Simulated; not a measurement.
# CH6AlNOS: what the fields show

Input file:

```
crystal:
  periodic: [false, false, false]
  atoms:
    - {symbol: C, position_ang: [-0.403145, -0.457253, 1.818785]}
    - {symbol: N, position_ang: [0.582786, -0.198300, 0.792183]}
    - {symbol: Al, position_ang: [0.306354, 0.217620, -0.892618]}
    - {symbol: O, position_ang: [1.653702, 0.469434, -1.884976]}
    - {symbol: S, position_ang: [-1.763336, 0.381053, -1.585907]}
    - {symbol: H, position_ang: [-0.333787, 0.251252, 2.652724]}
    - {symbol: H, position_ang: [-1.410855, -0.364184, 1.405588]}
    - {symbol: H, position_ang: [-0.320079, -1.469753, 2.231191]}
    - {symbol: H, position_ang: [1.527693, -0.278304, 1.135162]}
    - {symbol: H, position_ang: [1.625826, 0.700586, -2.809874]}
    - {symbol: H, position_ang: [-1.399759, 0.690749, -2.841656]}
basis:
  gaussian: {orbitals: def2-TZVPP}
hamiltonian: {xc: pbe0, dispersion: d4}
output: {orbitals: {seedname: orbitals}}
```

Launched as:

```sh
dft run in.yaml --threads 4 --pin off --events-out ev --progress --plain --max-ram 10444MiB
```

Geometry: PBE0-D4/def2-TZVP.

All numbers below come from an electronic-structure code, RKS PBE0-D4/def2-TZVPP.

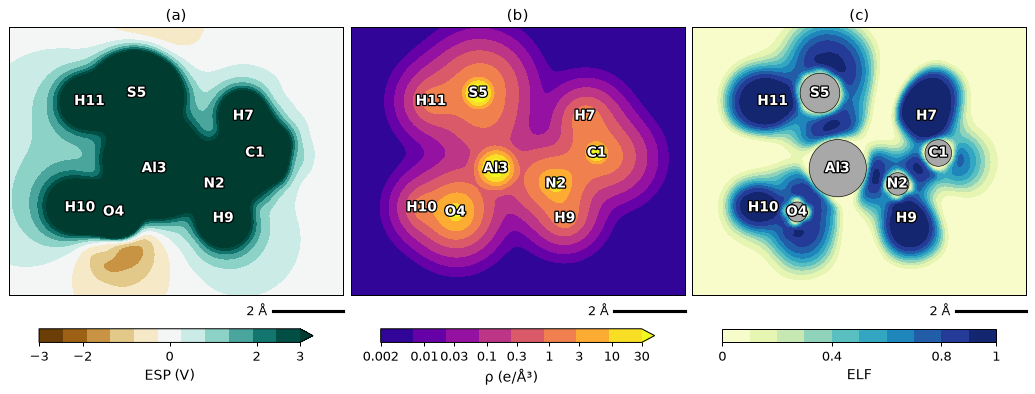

Figure 1. (a) molecular electrostatic potential; (b) electron density; (c) electron localisation function on the plane of atoms Al3, N2 and H9. Grey discs cover the atomic cores in the ELF map.

What do the fields say about this system?

- Atoms in the plane: C, N, Al, O, S and H.
- C–N (1.45 Å): ρ at the midpoint is about 1.9 e/Å³; the ELF peaks at about 0.90 between the atoms; a shared electron pair.
- Al–O (1.69 Å): ρ is about 0.92 e/Å³ halfway; the ELF peaks at about 0.85 in the valence shell of O, 0.6 Å from its nucleus, and is about 0.45 at the midpoint.
- Al–N (1.76 Å): ρ at the midpoint is about 0.89 e/Å³; the ELF peaks at about 0.90 between the atoms, as expected for a short, strongly polar bond.
- Al–S (2.19 Å): the density is about 0.68 e/Å³ at the midpoint; the ELF peaks at about 0.90 in the valence shell of S, 1.0 Å from its nucleus, and is about 0.90 at the midpoint.
- O–H (0.95 Å): the density is about 3.8 e/Å³ at the midpoint; the ELF climbs to about 1 towards the hydrogen, as it does in any bond to H: a covalent bond by its length.
- The ELF also peaks beside O4 and S5, away from the bonds: lone-pair regions.
- In this plane, outside the dense part of the molecule, the potential is most negative (−1.8 V) near O4.

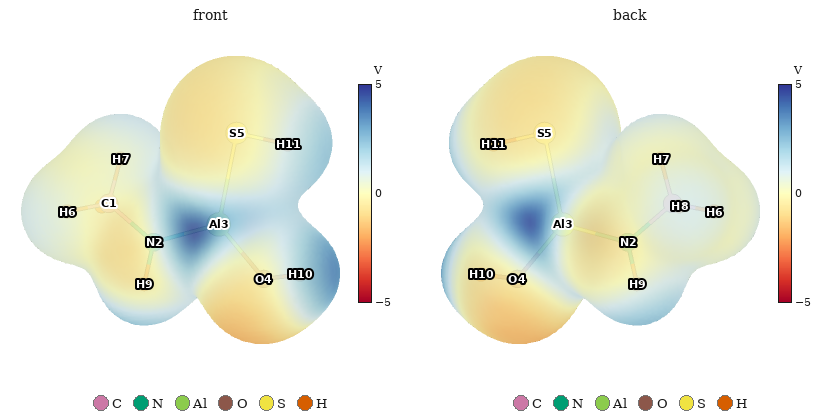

Figure 2. The molecular electrostatic potential painted on the density surface at 0.004 e/bohr³, seen from the front and from behind; red is negative and blue positive.

Where is the surface potential most negative and most positive?

The most negative region (about −1.6 V) lies over O4, the most positive (about +4.2 V) over Al3. O4 is a likely acceptor of a hydrogen bond.

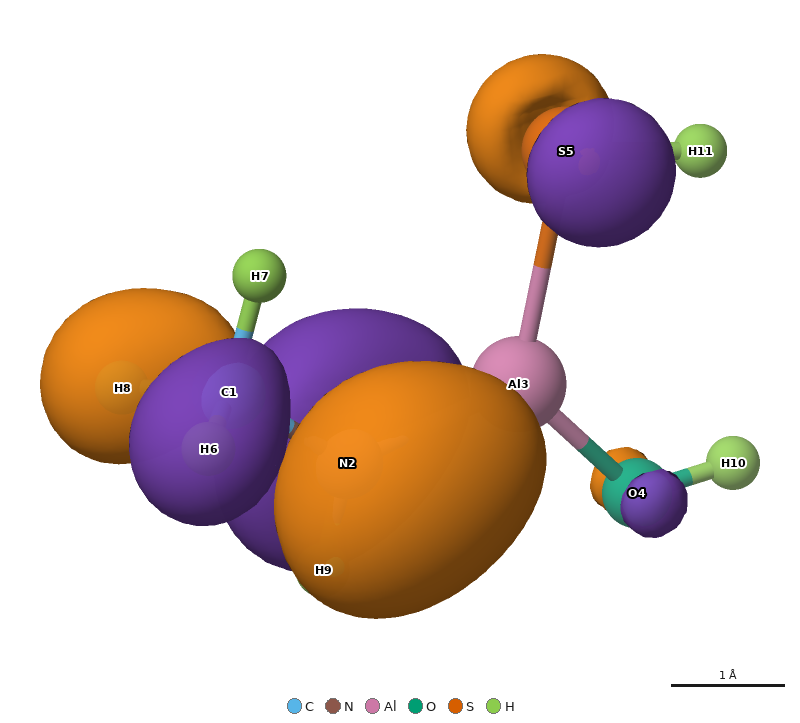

Figure 3. The HOMO at ±0.1 Å⁻³ᐟ² (orange and purple are the two phases), seen at a tilt.

What is the character of this orbital?

Its weight (Hirshfeld) is mainly on N2 (about 55 %), C1 (about 10 %) and S5 (about 5 %). Its energy is −6.73 eV.

Timing: a run of the PBE0-D4/def2-TZVPP single point behind this (11 atoms in its input) needed 3.7 s (wall time) on 4 threads of Arm Neoverse V1. The host was shared, and the program was a development build.
